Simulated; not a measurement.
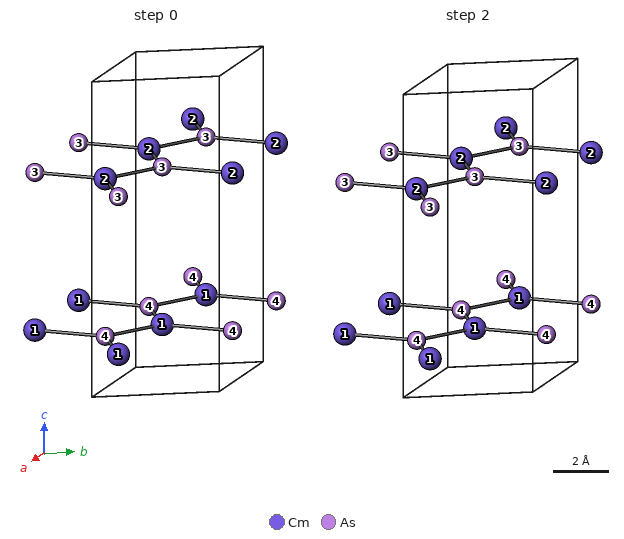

The structure of a crystal of CmAs (built on the hBN type) before (left) and after (right) a relaxation, at one scale.

A ball-and-stick model of the cell of the calculation, repeated 2 × 1 × 1 with one cell outlined, seen slightly off an axis.

Case: volume 59.031 Å^3/atom.

The calculation used DFT PBE+U, scalar-relativistic, plane waves, PAW. Settings: plane-wave cutoff 420 eV; k-point mesh 8 × 8 × 4; occupations gaussian; smearing width 0.05 eV; U Cm 4.0 eV; collinear spin; cell relaxed at fixed volume; force threshold 0.04 eV/Å; at most 40 steps.

Q: What changed between the two?

A: No atom moves by more than 0.005 Å relative to the cell. The drawn cell changes at constant volume: a = b 4.769 → 4.864 Å (+2.0 %), c 11.989 → 11.524 Å (−3.9 %). Near-neighbour distances that change, for instance: Cm1–As4 2.753 → 2.808 Å. The space group stays P6_3/mmc (No. 194). Over 1 accepted move (2 points after the start) the energy falls by 17.9 meV per atom. All forces vanish by symmetry, so only the cell relaxes. The pressure goes from 0.95 to −0.66 GPa. The SCF was repeated once at an unchanged geometry on a basis and grid sized afresh for the cell, which shifted the energy by less than 0.05 meV per atom at most. The run may lie on a higher electronic state than the lowest, so the end point isn't shown to be the ground-state structure. The run took of the order of 6 core-minutes on a shared host.
